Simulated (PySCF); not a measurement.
# CH11BNSi3 (SMILES [SiH3]BC[SiH]N[SiH3]) (doublet): what the fields show

```
atom    x (Å)    y (Å)    z (Å)
  Si   2.0727  -0.6994   0.6411
   B   1.6443   0.6535  -0.7035
   C   0.8454   1.9328  -0.3359
  Si  -0.9465   1.3143  -0.6490
   N  -1.3869   0.0449   0.4392
  Si  -2.4125  -1.3280   0.1717
   H   3.4604  -1.1941   0.6120
   H   1.8809  -0.2526   2.0400
   H   1.2424  -1.9198   0.5570
   H   1.9194   0.5046  -1.8403
   H   0.9179   2.2672   0.6983
   H   1.0032   2.7955  -0.9812
   H  -1.2766   0.8639  -2.0008
   H  -0.9083   0.0566   1.3258
   H  -1.7927  -2.2681  -0.7674
   H  -3.6597  -0.8150  -0.3984
   H  -2.6104  -1.9444   1.4804
```

Geometry: GFN2-xTB.

All numbers below come from UKS B3LYP, pcH-1 on B C H N Si, non-relativistic, mean-field spin-orbit, GIAO in PySCF 2.14.0, density-fitted response routines.

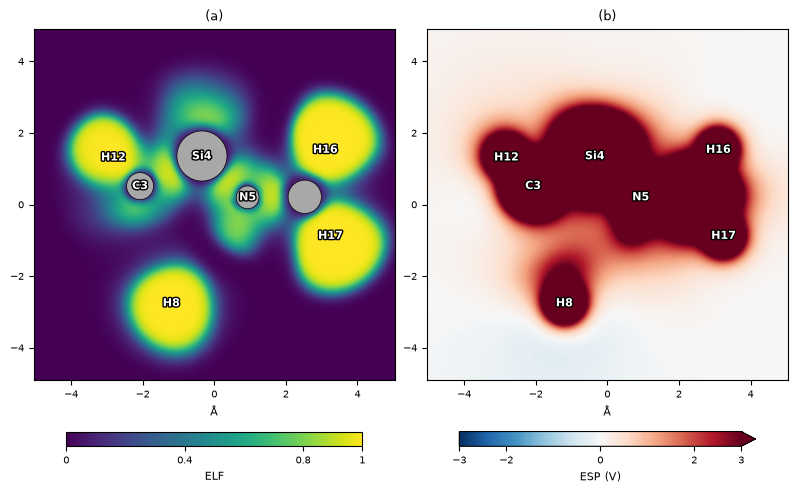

Figure 1. (a) electron localisation function; (b) molecular electrostatic potential on the plane of atoms Si4, C3 and H12. Grey discs cover the atomic cores in the ELF map.

**What does the map show?**

The section cuts through C, Si, N and H sites.
Si–N (1.73 Å): the ELF peaks at about 0.90 between the atoms; a polar covalent bond.
C–Si (1.92 Å): the ELF peaks at about 0.95 between the atoms; localised, covalent bonding.
C–H (1.09 Å): the ELF climbs to about 1 towards the hydrogen, as it does in any bond to H: an ordinary covalent bond to hydrogen.
In this plane, outside the dense part of the molecule, the potential is most negative (−0.3 V) near H8.

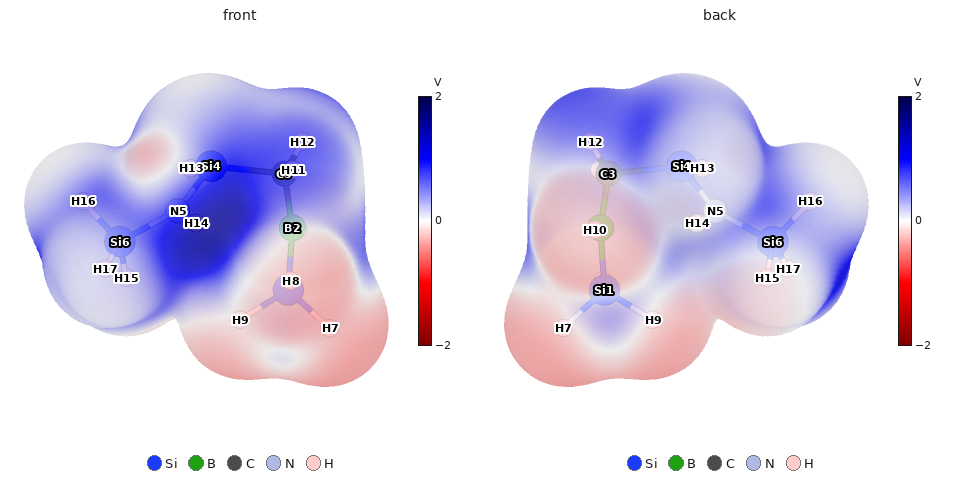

Figure 2. The molecular electrostatic potential painted on the density surface at 0.001 e/bohr³, seen from the front and from behind; red is negative and blue positive.

**Which sites attract a positive test charge, and which a negative one?**

A positive charge is drawn to the negative regions and a negative charge to the positive ones. The most negative region (about −0.3 V) lies over H7, H8 and H9, the most positive (about +1.5 V) over H14.

Cost: the PySCF run behind this (17 atoms in its input) took 1.7 min of wall time on one thread of Arm Neoverse V2, with a peak memory of 0.96 GiB. The host was shared, so the time is rough.
